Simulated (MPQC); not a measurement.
**MgH2 (SMILES [MgH2]) at MP2/6-311G(d,p)**

What is the energy change on altering one bond length of MgH2 at MP2/6-311G**? 

The calculation is run with MPQC 2.3.1.

12 further runs of the same task are left out: 5 that didn't finish, 7 set aside as unsound or not needed.

## 1. The system as given

MgH2: 3 atoms, total charge 0, spin state singlet. SMILES: `[MgH2]`. Geometry: a GFN2-xTB relaxation, a rough one for these elements and not checked as a minimum.

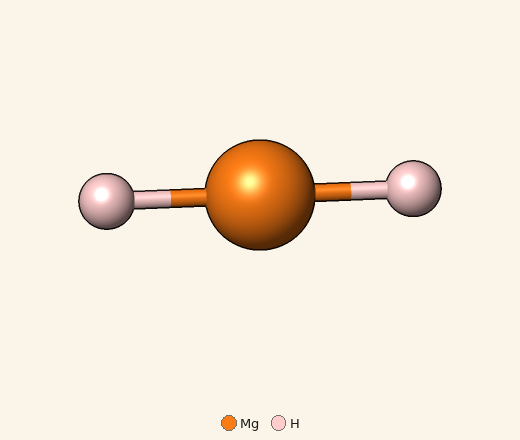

The structure, seen from a chosen angle (magnesium orange, hydrogen pink).

## 2. A single-point energy at MP2/6-311G(d,p)

mol.in

```
% H2Mg MP2
method: MP2
memory: 1000000000
checkpoint: no
frozen_docc: 1
optimize: no
molecule: (angstrom)
  Mg       0.000080       0.000010       0.000030
  H        0.613740       1.424960       0.489330
  H       -0.613810      -1.424970      -0.489360
symmetry: c1
basis: 6-311G**
```

On the command line:

```bash
mpqc -o mol.out mol.in
```

Log:

```text
MPQC: Massively Parallel Quantum Chemistry
[...]
      CLSCF::init: total charge = 0
[...]
      nbasis = 11
[...]
      iter     1 energy = -197.9026009784 delta = 6.02663e-01
[...]
  LUMO is     8   A =   0.041736
  total scf energy = -200.7275711636
[...]
  MP2 correlation energy [au]:         -0.160155517989
  MP2 energy [au]:                   -200.887726681632
Value of the MolecularEnergy: -200.8877266816
[...]
        symmetry = c1
[...]
```

It took 0.62 s on 1 thread of Arm Neoverse V1, shared host.

## 3. The distorted shape, same level

input.in

```
% H2Mg
molecule: (angstrom)
  Mg       0.030748       0.071222       0.024483
  H        0.613740       1.424960       0.489330
  H       -0.583142      -1.353758      -0.464907
memory: 1000000000
basis: 6-311G**
frozen_docc: 1
symmetry: c1
checkpoint: no
method: MP2
```

On the command line:

```bash
mpqc input.in > input.out
```

Log:

```text
MPQC: Massively Parallel Quantum Chemistry
[...]
      CLSCF::init: total charge = 0
[...]
      nbasis = 11
[...]
      iter     1 energy = -197.9226065237 delta = 6.01513e-01
[...]
  LUMO is     8   A =   0.042462
  total scf energy = -200.7229688497
[...]
  MP2 correlation energy [au]:         -0.160426654221
  MP2 energy [au]:                   -200.883395503882
Value of the MolecularEnergy: -200.8833955039
[...]
        symmetry = c1
[...]
```

It took 0.64 s on 1 thread of Arm Neoverse V1, shared host.

## 4. What came out

At MP2/6-311G**, 1 core orbital frozen:

| quantity | value |
| --- | --- |
| first shape: total energy | -200.88773 Eh |
| first shape: HOMO energy (Hartree–Fock orbitals) | -10.21 eV |
| first shape: LUMO energy (Hartree–Fock orbitals) | 1.14 eV |
| first shape: HOMO–LUMO gap (Hartree–Fock orbitals) | 11.35 eV |
| first shape: correlation energy (1 core orbital frozen) | -160.2 mEh |
| distorted shape: total energy | -200.88340 Eh |
| distorted shape: HOMO energy (Hartree–Fock orbitals) | -10.25 eV |
| distorted shape: LUMO energy (Hartree–Fock orbitals) | 1.16 eV |
| distorted shape: HOMO–LUMO gap (Hartree–Fock orbitals) | 11.41 eV |
| distorted shape: correlation energy (1 core orbital frozen) | -160.4 mEh |
| energy change with the Mg1–H2 bond shortened from 1.627 to 1.545 Å | 0.118 eV |

With the Mg1–H2 bond shortened from 1.627 to 1.545 Å the energy rises by 0.12 eV (11.4 kJ/mol). The first shape isn't relaxed at this level, so the change isn't measured from a minimum.
